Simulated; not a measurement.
# SrAl4Bi2: one candidate structure, part 3 of 3

Where does SrAl4Bi2 go from the start given, YTi2Ga4 type (I4/mmm, No. 139)?

DFT PBE, scalar-relativistic, plane waves, PAW. The steps go on from the part before.

## (4) Full relaxation (candidate A)

input.yaml

```yaml
crystal:
  lattice:
    - [-3.820449219, 3.820449219, 3.1868283423]
    - [3.820449219, -3.820449219, 3.1868283423]
    - [3.820449219, 3.820449219, -3.1868283423]
  atoms:
    - { symbol: Sr, position: [0.0, 0.0, 0.0] }
    - { symbol: Al, position: [0.3212618323, 0.3212618323, 0.6425236647] }
    - { symbol: Al, position: [0.3212618323, 0.6787381677, 0.0] }
    - { symbol: Al, position: [0.6787381677, 0.6787381677, 0.3574763353] }
    - { symbol: Al, position: [0.6787381677, 0.3212618323, 0.0] }
    - { symbol: Bi, position: [0.75, 0.25, 0.5] }
    - { symbol: Bi, position: [0.25, 0.75, 0.5] }
basis:
  ecutwfc: 420
kpoints:
  mp_grid: { grid: [8, 8, 8] }
hamiltonian:
  xc: pbe
scf:
  occupations: { method: gaussian, width: 0.1 }
output:
  forces: true
  stress: true
  eigenvalues: true
relax:
  adjacent_minimum: "off"
  f_tol: 0.01
  max_steps: 80
  cell: { stress_tol: 0.05 }
```

Command:

```console
> dft run input.yaml --threads 1 --pin off --max-ram 2560MiB --backend cpu --events-out ev --progress --plain --runs-dir out
```

The log of the run:

```text
Warning: RAYON_NUM_THREADS=1 ignored (pool sized by the plan → 1); use --threads N
Engine: dft, aarch64-unknown-linux-gnu
Pseudopotentials: kind: paw
Pseudopotential: Sr, paw, valence charge 10, recommended cutoff 420 eV (normal), Sr.paw
Pseudopotential: Al, paw, valence charge 3, recommended cutoff 420 eV (normal), Al.paw
Pseudopotential: Bi, paw, valence charge 15, recommended cutoff 420 eV (normal), Bi.paw
Functional definition: PBE
  parameter kappa = 0.804
  parameter beta = 0.06672455060314922
  exchange = pbe_x(kappa = kappa, mu = beta*pi^2/3)
  correlation = pbe_c(beta = beta)
Crystal: 7 atoms, lattice volume = 186.058 Å³
Basis set: ecut = 420 eV, 3663 PW (Γ), exchange–correlation on 90×90×90 points (8 copies of the dense FFT grid, shifted against one another)
Bands: 33, of which v1, the nominal top of the filled ones, is band 26 counted from 1 (25 counted from 0)
Symmetry: 16 space group operations
Space group: I4/mmm (ITA 139), of the structure as read, at distance tolerance 5.7e-5 Å
k-points: 59 of 512
Non-local potential: Sr, projectors of the file, l = 0: 3, l = 1: 2, l = 2: 2
Non-local potential: Al, projectors of the file, l = 0: 2, l = 1: 2, l = 2: 1
Non-local potential: Bi, projectors of the file, l = 0: 2, l = 1: 2, l = 2: 2, l = 3: 2
PAW form: soft (Blöchl's): semilocal exchange-correlation on the pseudo side does not see the compensation charge
PAW one-centre angular grid: Sr, 110 points (default); XC on 64 Gauss nodes
PAW one-centre angular grid: Al, 110 points (default); XC on 64 Gauss nodes
PAW one-centre angular grid: Bi, 590 points (default); XC on 64 Gauss nodes
Initial density: superposition of atomic densities (neutral atoms: chi_scale 0, normalization atom), corrected by the library's trained network
Initial wavefunctions: pseudopotential atomic-orbital guess
Functional: x = pbe(κ = 0.804, μ = 0.2195149727645171), c = pbe(β = 0.06672455060314922)
SCF iter   1: F=—  HF=-30486.377337 eV  |F-HF|=—  |Δ(HF+E_count)|=         —  Δρ=1.56e-3  dr2=8.26e-3  ethr=1.77e-3  ⟨swp⟩=10.1  Hψ=11147  notcnv=0
preconditioner: auto → Kerker (q_TF=auto, 2.206 Å⁻¹)  [metal: Δε(μ)=0.005 eV  Ē_g=6.161 eV  σ=0.100 eV  W_gap=0.03  n_scr=34 (ndim 8)  ℏωp=13.3 eV  f_vac=0.000  D(μ)=5.29/eV (n_scr^D=34)]
SCF iter   2: F=—  HF=-30486.377068 eV  |F-HF|=—  |Δ(HF+E_count)|=   2.69e-4  Δρ=8.98e-4  dr2=3.66e-3  ethr=1.59e-5  ⟨swp⟩=2.4  Hψ=3661  notcnv=0
SCF iter   3: F=—  HF=-30486.376742 eV  |F-HF|=—  |Δ(HF+E_count)|=   3.26e-4  Δρ=2.82e-4  dr2=1.70e-4  ethr=7.03e-6  ⟨swp⟩=2.0  Hψ=2351  notcnv=0
SCF iter   4: F=—  HF=-30486.376693 eV  |F-HF|=—  |Δ(HF+E_count)|=   4.93e-5  Δρ=1.02e-4  dr2=2.59e-5  ethr=3.28e-7  ⟨swp⟩=2.0  Hψ=3055  notcnv=0
SCF iter   5: F=—  HF=-30486.376721 eV  |F-HF|=—  |Δ(HF+E_count)|=   2.77e-5  Δρ=2.73e-5  dr2=2.28e-6  ethr=4.98e-8  ⟨swp⟩=2.4  Hψ=3411  notcnv=0
SCF iter   6: F=-30486.376721 eV  HF=-30486.376721 eV  |F-HF|=1.75e-8  |Δ(HF+E_count)|=   4.08e-8  Δρ=5.26e-6  dr2=7.30e-8  ethr=1.92e-10  ⟨swp⟩=9.8  Hψ=11730  notcnv=0
SCF 1 converged in 6 iterations: F = -30486.376721 eV  dr2 = 7.30e-8
relax step   1: F+E_penalty+E_count = -30486.37672090 eV  Δ(F+E_penalty+E_count) = +0.000e0 eV  max|allowed force component| = 4.739e-2 eV/Å  Δτ_max = 0.0000 Å  P = +0.177 GPa  Ω = 186.058 Å³  (6 SCF iters, dr2 threshold 1.00e-7 eV, accepted)
Crystal: 7 atoms, lattice volume = 186.624 Å³
Basis set: ecut = 420 eV, 3679 PW (Γ), exchange–correlation on 90×90×90 points (8 copies of the dense FFT grid, shifted against one another)
Initial density: handed on by an earlier stage of this run
Initial wavefunctions: those handed on with the density
iter 1 solved again at ethr=6.07e-6 eV; its pass at ethr=3.10e-3 eV (dr2=3.16e-3 eV) is discarded
SCF iter   1: F=—  HF=-30486.380860 eV  |F-HF|=—  |Δ(HF+E_count)|=         —  Δρ=5.94e-4  dr2=3.22e-3  ethr=6.07e-6  ⟨swp⟩=2.3  Hψ=10579  notcnv=0
preconditioner: auto → Kerker (q_TF=auto, 2.205 Å⁻¹)  [metal: Δε(μ)=0.005 eV  Ē_g=6.158 eV  σ=0.100 eV  W_gap=0.03  n_scr=34 (ndim 8)  ℏωp=13.3 eV  f_vac=0.000  D(μ)=5.66/eV (n_scr^D=46)]
SCF iter   2: F=—  HF=-30486.380364 eV  |F-HF|=—  |Δ(HF+E_count)|=   4.96e-4  Δρ=3.45e-4  dr2=1.07e-3  ethr=6.07e-6  ⟨swp⟩=1.1  Hψ=1952  notcnv=0
SCF iter   3: F=—  HF=-30486.380089 eV  |F-HF|=—  |Δ(HF+E_count)|=   2.75e-4  Δρ=7.85e-5  dr2=3.37e-5  ethr=2.05e-6  ⟨swp⟩=2.0  Hψ=2303  notcnv=0
SCF iter   4: F=—  HF=-30486.380083 eV  |F-HF|=—  |Δ(HF+E_count)|=   5.77e-6  Δρ=2.76e-5  dr2=1.95e-6  ethr=6.47e-8  ⟨swp⟩=3.0  Hψ=3647  notcnv=0
SCF iter   5: F=-30486.380083 eV  HF=-30486.380083 eV  |F-HF|=1.54e-7  |Δ(HF+E_count)|=   5.59e-8  Δρ=8.67e-6  dr2=3.01e-7  ethr=7.26e-10  ⟨swp⟩=7.7  Hψ=9745  notcnv=0
SCF 2 converged in 5 iterations: F = -30486.380083 eV  dr2 = 3.01e-7
relax step   2: F+E_penalty+E_count = -30486.38008261 eV  Δ(F+E_penalty+E_count) = -3.362e-3 eV  max|allowed force component| = 1.282e-2 eV/Å  Δτ_max = 0.0105 Å  P = +0.030 GPa  Ω = 186.624 Å³  energy of the carried Pulay correction = -1.109e-4 eV  (5 SCF iters, dr2 threshold 3.77e-7 eV, accepted)
Crystal: 7 atoms, lattice volume = 186.766 Å³
Basis set: ecut = 420 eV, 3683 PW (Γ), exchange–correlation on 90×90×90 points (8 copies of the dense FFT grid, shifted against one another)
iter 1 solved again at ethr=3.14e-6 eV; its pass at ethr=3.10e-3 eV (dr2=1.63e-3 eV) is discarded
SCF iter   1: F=—  HF=-30486.381618 eV  |F-HF|=—  |Δ(HF+E_count)|=         —  Δρ=4.20e-4  dr2=1.48e-3  ethr=3.14e-6  ⟨swp⟩=3.0  Hψ=10733  notcnv=0
preconditioner: auto → Kerker (q_TF=auto, 2.205 Å⁻¹)  [metal: Δε(μ)=0.005 eV  Ē_g=6.157 eV  σ=0.100 eV  W_gap=0.03  n_scr=34 (ndim 8)  ℏωp=13.3 eV  f_vac=0.000  D(μ)=5.87/eV (n_scr^D=46)]
SCF iter   2: F=—  HF=-30486.381394 eV  |F-HF|=—  |Δ(HF+E_count)|=   2.24e-4  Δρ=2.52e-4  dr2=5.08e-4  ethr=2.84e-6  ⟨swp⟩=1.0  Hψ=1950  notcnv=0
SCF iter   3: F=—  HF=-30486.381263 eV  |F-HF|=—  |Δ(HF+E_count)|=   1.31e-4  Δρ=5.78e-5  dr2=1.54e-5  ethr=9.77e-7  ⟨swp⟩=2.0  Hψ=2298  notcnv=0
SCF iter   4: F=—  HF=-30486.381284 eV  |F-HF|=—  |Δ(HF+E_count)|=   2.11e-5  Δρ=2.04e-5  dr2=1.05e-6  ethr=2.96e-8  ⟨swp⟩=3.0  Hψ=3663  notcnv=0
SCF iter   5: F=—  HF=-30486.381284 eV  |F-HF|=—  |Δ(HF+E_count)|=   4.26e-8  Δρ=6.36e-6  dr2=1.51e-7  ethr=2.02e-9  ⟨swp⟩=3.0  Hψ=3721  notcnv=0
SCF iter   6: F=-30486.381284 eV  HF=-30486.381284 eV  |F-HF|=2.21e-9  |Δ(HF+E_count)|=   8.90e-9  Δρ=1.06e-6  dr2=4.70e-9  ethr=1.53e-10  ⟨swp⟩=7.1  Hψ=8422  notcnv=0
SCF 3 converged in 6 iterations: F = -30486.381284 eV  dr2 = 4.70e-9
relax step   3: F+E_penalty+E_count = -30486.38128434 eV  Δ(F+E_penalty+E_count) = -1.202e-3 eV  max|allowed force component| = 5.678e-3 eV/Å  Δτ_max = 0.0067 Å  P = +0.012 GPa  Ω = 186.766 Å³  energy of the carried Pulay correction = -1.387e-4 eV  (6 SCF iters, dr2 threshold 7.93e-8 eV, accepted)
[... 11 lines left out ...]
relax step   4: F+E_penalty+E_count = -30486.38235140 eV  Δ(F+E_penalty+E_count) = -1.067e-3 eV  max|allowed force component| = 1.107e-2 eV/Å  Δτ_max = 0.0031 Å  P = -0.065 GPa  Ω = 187.310 Å³  energy of the carried Pulay correction = -2.448e-4 eV  (6 SCF iters, dr2 threshold 4.13e-8 eV, accepted)
[... 13 lines left out ...]
relax step   5: F+E_penalty+E_count = -30486.35964961 eV  Δ(F+E_penalty+E_count) = +2.270e-2 eV  max|allowed force component| = 4.572e-2 eV/Å  Δτ_max = 0.0193 Å  P = -0.081 GPa  Ω = 188.785 Å³  energy of the carried Pulay correction = -5.310e-4 eV  (7 SCF iters, dr2 threshold 3.98e-8 eV, rejected (line search))
[... 14 lines left out ...]
relax step   6: F+E_penalty+E_count = -30486.38329704 eV  Δ(F+E_penalty+E_count) = -9.456e-4 eV  max|allowed force component| = 6.119e-3 eV/Å  Δτ_max = 0.0000 Å  P = -0.051 GPa  Ω = 187.437 Å³  energy of the carried Pulay correction = -2.695e-4 eV  (9 SCF iters, accepted)
[... 10 lines left out ...]
relax step   7: F+E_penalty+E_count = -30486.38376397 eV  Δ(F+E_penalty+E_count) = -4.669e-4 eV  max|allowed force component| = 2.891e-4 eV/Å  Δτ_max = 0.0010 Å  P = -0.017 GPa  Ω = 187.611 Å³  energy of the carried Pulay correction = -3.034e-4 eV  (5 SCF iters, dr2 threshold 2.51e-8 eV, accepted)
[... 9 lines left out ...]
relax step   8: F+E_penalty+E_count = -30486.38393841 eV  Δ(F+E_penalty+E_count) = -1.744e-4 eV  max|allowed force component| = 2.398e-4 eV/Å  Δτ_max = 0.0008 Å  P = +0.002 GPa  Ω = 187.423 Å³  energy of the carried Pulay correction = -2.668e-4 eV  (5 SCF iters, dr2 threshold 1.38e-8 eV, accepted)
Initial wavefunctions: pseudopotential atomic-orbital guess (no wavefunctions were taken with the density)
iter 1 solved again at ethr=8.78e-7 eV; its pass at ethr=3.10e-3 eV (dr2=4.57e-4 eV) is discarded
SCF iter   1: F=—  HF=-30486.384057 eV  |F-HF|=—  |Δ(HF+E_count)|=         —  Δρ=1.16e-4  dr2=6.94e-7  ethr=8.78e-7  ⟨swp⟩=3.1  Hψ=16023  notcnv=0
eigensolver tolerance schedule: the retry pair's looser diagonalisation over-reported the residual by 656.82 of it (diagonalisation noise at 0.23 of the residual, at the tolerance the schedule requests for it); recorded, not acted on — ethr = c·dr2/N_el stays at c = 1.0e-1
preconditioner: auto → Kerker (q_TF=auto, 2.203 Å⁻¹)  [metal: Δε(μ)=0.009 eV  Ē_g=6.135 eV  σ=0.100 eV  W_gap=0.05  n_scr=34 (ndim 8)  ℏωp=13.3 eV  f_vac=0.000  D(μ)=5.45/eV (n_scr^D=42)]
SCF iter   2: F=—  HF=-30486.384282 eV  |F-HF|=—  |Δ(HF+E_count)|=   2.24e-4  Δρ=5.86e-5  dr2=1.77e-7  ethr=1.34e-9  ⟨swp⟩=3.0  Hψ=4363  notcnv=0
SCF iter   3: F=—  HF=-30486.384322 eV  |F-HF|=—  |Δ(HF+E_count)|=   3.98e-5  Δρ=3.49e-6  dr2=3.99e-9  ethr=3.41e-10  ⟨swp⟩=2.2  Hψ=2711  notcnv=0
SCF iter   4: F=—  HF=-30486.384322 eV  |F-HF|=—  |Δ(HF+E_count)|=   1.02e-7  Δρ=6.25e-7  dr2=3.73e-10  ethr=7.68e-12  ⟨swp⟩=2.0  Hψ=3407  notcnv=0
SCF iter   5: F=-30486.384322 eV  HF=-30486.384322 eV  |F-HF|=4.37e-11  |Δ(HF+E_count)|=  4.73e-10  Δρ=1.24e-7  dr2=2.75e-11  ethr=1.00e-12  ⟨swp⟩=7.2  Hψ=9099  notcnv=0
SCF 9 converged in 5 iterations: F = -30486.384322 eV  dr2 = 2.75e-11
relax step   9: F+E_penalty+E_count = -30486.38432184 eV  Δ(F+E_penalty+E_count) = -3.834e-4 eV  max|allowed force component| = 2.151e-4 eV/Å  Δτ_max = 0.0000 Å  P = +0.003 GPa  Ω = 187.423 Å³  stress off target by 1.91e-2 GPa  SCF on the basis re-selected at this cell (its energy is not comparable with the rows above)  (5 SCF iters)
basis re-selected at this cell: Δ(F+E_penalty+E_count) = -3.834e-4 eV, ΔP = +0.001 GPa vs the last step (what re-selecting the basis moved, of the pressure what is left beyond the Pulay correction that the steps carried, after the strain that the cell walked since its last selection, with what the two solves' SCF thresholds leave and, on support functions, any second-order correction that the steps lacked; it is no measure of the basis error at this ecutwfc). This SCF's stress stands 1.91e-2 GPa from its target on what of the cell is left free (relax.cell.stress_tol is 5.00e-2 GPa) and its largest allowed force component is 2.15e-4 eV/Å (relax.f_tol is 1.00e-2 eV/Å): within both
SCF converged after 5 iterations
Free energy (F): -30486.384322 eV
Harris-Foulkes:  -30486.384322 eV  (|F-HF|=4.37e-11)
Internal energy: -30486.357095 eV  (E = F + TS)
E sigma→0 (E₀):  -30486.370708 eV
Entropy (-TS):   -0.027227 eV (-3.890 meV/atom)
Fermi energy:    8.026205 eV
--- Per-component energies (eV) ---
  E_band       = -329.483650
  E_kinetic    = 929.316131
  E_local      = -4398.693737  (includes V_loc(G=0)·N_el)
  E_nonlocal   = 1365.772680
  E_hartree    = 1480.326271
  E_xc         = -629.784091
  E_vxc        = -559.599054  (∫ρ·V_xc dr)
  E_paw        = -25889.797529  (= ΣΔE_a)
  E_vpaw       = -626.931407  (= ΣTr[D̂ρ^β])
  E_aug_tail   = -0.000876  (compensation charges beyond the density's cutoff)
  E_ewald      = -3343.495944
  E_smearing   = -0.027227  (= −TS)
  E_closure    = 0.000000  (closes the sum)
  Σ components = -30486.384322   (vs F -30486.384322, Δ=0.00e0)
--- Forces (eV/Å), atoms counted from 1 ---
  atom   1  Sr    -0.00000000     0.00000000     0.00000000
  atom   2  Al     0.00021511     0.00021511     0.00000000
  atom   3  Al    -0.00021511     0.00021511     0.00000000
  atom   4  Al    -0.00021511    -0.00021511     0.00000000
  atom   5  Al     0.00021511    -0.00021511     0.00000000
  atom   6  Bi     0.00000000    -0.00000000     0.00000000
  atom   7  Bi     0.00000000     0.00000000     0.00000000
  max |Σ_I F_I| component: 6.72e-18 eV/Å
--- Stress (GPa, compression-positive) ---
       -0.005003       0.000000       0.000000
        0.000000      -0.005003       0.000000
        0.000000       0.000000       0.019150
  P = ⅓ Tr σ = 0.0030 GPa (0.030 kbar)
--- Band table (eV; the first three rows and the last of 59) ---
  k-point 0: bands = ["-27.8253", "-15.1150", "-15.0121", "-15.0121", "-14.9429", "-14.9370", "-14.9295", "-14.9276", "-14.9182", "-14.9182", "-14.8418", "-9.8461", "-9.8461", "-9.8410", "-4.3222", "-1.9123", "2.0258", "3.0206", "3.2598", "3.2598", "4.3549", "4.9326", "4.9326", "5.8557", "5.8557", "6.8813", "7.8744", "9.2824", "9.7409", "9.7409", "11.0142", "11.4226", "11.9333"]
  k-point 1: bands = ["-27.8253", "-15.1149", "-15.0121", "-15.0120", "-14.9427", "-14.9371", "-14.9296", "-14.9275", "-14.9182", "-14.9182", "-14.8419", "-9.8473", "-9.8460", "-9.8412", "-4.2929", "-1.9279", "1.6978", "2.7790", "3.3132", "3.5263", "4.7356", "4.9080", "5.1050", "5.6051", "5.9406", "7.3209", "8.0169", "8.6961", "9.3288", "10.4861", "11.2806", "11.3600", "11.4662"]
  k-point 2: bands = ["-27.8253", "-15.1148", "-15.0121", "-15.0116", "-14.9421", "-14.9373", "-14.9300", "-14.9274", "-14.9183", "-14.9182", "-14.8421", "-9.8500", "-9.8459", "-9.8418", "-4.2188", "-1.9646", "1.1273", "2.5173", "3.4944", "3.8488", "4.7258", "4.8527", "5.6079", "6.1454", "6.1612", "7.5869", "8.2154", "8.4179", "9.2769", "10.1415", "10.7435", "11.2262", "11.5310"]
  k-point 58: bands = ["-27.8253", "-15.1144", "-15.0112", "-15.0112", "-14.9398", "-14.9379", "-14.9316", "-14.9269", "-14.9183", "-14.9183", "-14.8428", "-9.8506", "-9.8506", "-9.8442", "-3.9665", "-2.1003", "1.0217", "1.5644", "1.5644", "3.8703", "6.7937", "6.7937", "6.8375", "7.0663", "7.8920", "7.8920", "8.4193", "8.4719", "8.8602", "10.2079", "10.2079", "11.1704", "11.1761"]
--- Relaxed structure (8 steps of the walk, 7 accepted, 1 SCFs on fresh bases) ---
  F+E_penalty+E_count = -30486.38432184 eV   max|allowed force component| = 2.151e-4 eV/Å   (the final SCF, on the basis selected at the relaxed cell)
  cell:  # Å, volume = 187.4226 Å³
    - [-3.7780800431243993, 3.7780800431243993, 3.2826124945334816]
    - [3.7780800431243993, -3.7780800431243993, 3.2826124945334816]
    - [3.7780800431243993, 3.7780800431243993, -3.2826124945334816]
  atoms:
    - { symbol: Sr, position: [-4.7509350267769756e-23, 2.4308950887038814e-20, 2.4261441536771032e-20] }
    - { symbol: Al, position: [0.31936005860714994, 0.31936005860714994, 0.6387201172143] }
    - { symbol: Al, position: [0.31936005860715, 0.6806399413928499, 0.0] }
    - { symbol: Al, position: [0.6806399413928499, 0.6806399413928499, 0.3612798827856999] }
    - { symbol: Al, position: [0.6806399413928499, 0.31936005860715, 0.0] }
    - { symbol: Bi, position: [0.7499999999999999, 0.25, 0.49999999999999994] }
    - { symbol: Bi, position: [0.25, 0.7499999999999999, 0.49999999999999994] }
```

It took 2.8 min on 1 thread of Arm Neoverse V2, shared host; peak memory 0.61 GiB.

Step by step:

```
step  E - E(step 1) (eV/cell)  largest force component (eV/Å)  pressure (GPa)  volume (Å³)
   1                   0.0000                          0.0474            0.18       186.06
   2                  -0.0034                          0.0128            0.03       186.62
   3                  -0.0046                          0.0057            0.01       186.77
   4                  -0.0056                          0.0111           -0.06       187.31
   5                   0.0171                          0.0457           -0.08       188.78
   6                  -0.0066                          0.0061           -0.05       187.44
   7                  -0.0070                          0.0003           -0.02       187.61
   8                  -0.0072                          0.0002            0.00       187.42
   9                  -0.0076                          0.0002            0.00       187.42
```

Step 1 is the start. Step 9 repeats the geometry before it on a plane-wave basis chosen anew for that cell, so its energy need not be comparable with the rows above. Step 5 was tried and not accepted.

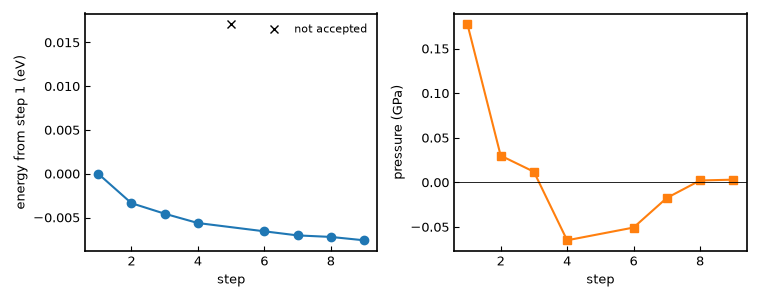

Energy and pressure along the relaxation.

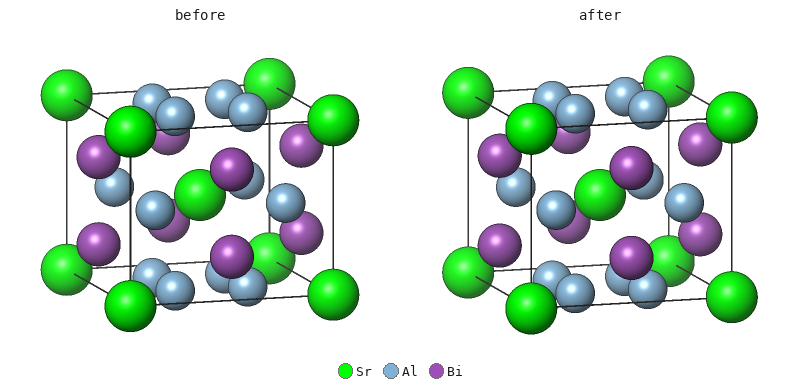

The structure before (left) and after (right) the relaxation, drawn at the same scale.

Lengths and angles in the start's conventional setting:

|  | before | after | change |
| --- | --- | --- | --- |
| a (Å) | 7.641 | 7.556 | -1.1 % |
| b (Å) | 7.641 | 7.556 | -1.1 % |
| c (Å) | 6.374 | 6.565 | +3.0 % |
| volume (Å³/atom) | 26.58 | 26.77 | +0.7 % |
| shortest distance (Å) | 2.731 | 2.730 | -0.1 % |
| space group (0.01 Å) | I4/mmm | I4/mmm | same |

Forces and stress were held to the start's 16 operations: a distortion of lower symmetry was not tested.

## (5) Changed: xc rpbe, ecutwfc left out

input.yaml

```yaml
crystal:
  lattice:
    - [-3.7780800431, 3.7780800431, 3.2826124945]
    - [3.7780800431, -3.7780800431, 3.2826124945]
    - [3.7780800431, 3.7780800431, -3.2826124945]
  atoms:
    - { symbol: Sr, position: [0.0, 0.0, 0.0] }
    - { symbol: Al, position: [0.3193600586, 0.3193600586, 0.6387201172] }
    - { symbol: Al, position: [0.3193600586, 0.6806399414, 0.0] }
    - { symbol: Al, position: [0.6806399414, 0.6806399414, 0.3612798828] }
    - { symbol: Al, position: [0.6806399414, 0.3193600586, 0.0] }
    - { symbol: Bi, position: [0.75, 0.25, 0.5] }
    - { symbol: Bi, position: [0.25, 0.75, 0.5] }
kpoints:
  mp_grid: { grid: [8, 8, 8] }
hamiltonian:
  xc: rpbe
scf:
  occupations: { method: gaussian, width: 0.1 }
output:
  forces: true
  eigenvalues: true
  stress: true
```

Command:

```console
> dft run input.yaml --threads 1 --pin off --max-ram 2560MiB --backend cpu --events-out ev --progress --plain --runs-dir out
```

The log of the run (excerpt; [...] marks lines left out):

```text
Warning: RAYON_NUM_THREADS=1 ignored (pool sized by the plan → 1); use --threads N
[...]
[... 4 set-up lines as earlier in the session ...]
Functional definition: RPBE
[...]
Crystal: 7 atoms, lattice volume = 187.423 Å³
[...]
  atom   4  Al    -0.00337889    -0.00337889    -0.00000000
  atom   5  Al     0.00337889    -0.00337889     0.00000000
  atom   6  Bi    -0.00000000    -0.00000000     0.00000000
  atom   7  Bi     0.00000000     0.00000000    -0.00000000
[...]
--- Stress (GPa, compression-positive) ---
        1.186452       0.000000       0.000000
        0.000000       1.186452       0.000000
        0.000000       0.000000       1.044444
  P = ⅓ Tr σ = 1.1391 GPa (11.391 kbar)
--- Band table (eV; the first three rows and the last of 59) ---
[...]
```

Wall time 19 s (1 thread of Arm Neoverse V2, shared host); peak memory 0.58 GiB.

| run | ending | energy change | pressure (GPa) | gap (eV) | force (eV/Å) | cycles | time |
| --- | --- | --- | --- | --- | --- | --- | --- |
| step 4 | converged | - | 0.0 | 0.00 | 0.00 | - | 2.8 min |
| variant | converged | not comparable | 1.1 | 0.00 | 0.00 | 7 | 19 s |

A change of functional puts the total energy on another scale; the pressure goes from 0.0 to 1.1 GPa. At this fixed cell a higher pressure means that this functional prefers a larger volume than the reference.

## (6) Results

What follows sums up all 3 parts.

Formation energies count from the elements, computed with the same settings in runs not shown here.

Rows marked E are candidates relaxed earlier by the same steps.

| candidate | start | space group at the end | atoms | volume (Å³/atom) | energy above the lowest (meV/atom) | gap on the mesh (eV) | formation energy (eV/atom) |
| --- | --- | --- | --- | --- | --- | --- | --- |
| A | YTi2Ga4 type (I4/mmm, No. 139) | I4/mmm | 7 | 26.77 | 0.0 | 0.00 | +0.138 |
| E1 | K2NiF4 type (I4/mmm, No. 139) | I4/mmm | 7 | 36.83 | 656.0 | 0.00 | +0.794 |

A (I4/mmm) is lowest, 656 meV/atom under E1. Other structures, not tried here, may lie lower. The lowest formation energy here, +0.14 eV/atom, is positive, so the elements lie lower than the structures tried; another structure of the compound can lie lower. Spin-orbit coupling is left out for Bi.
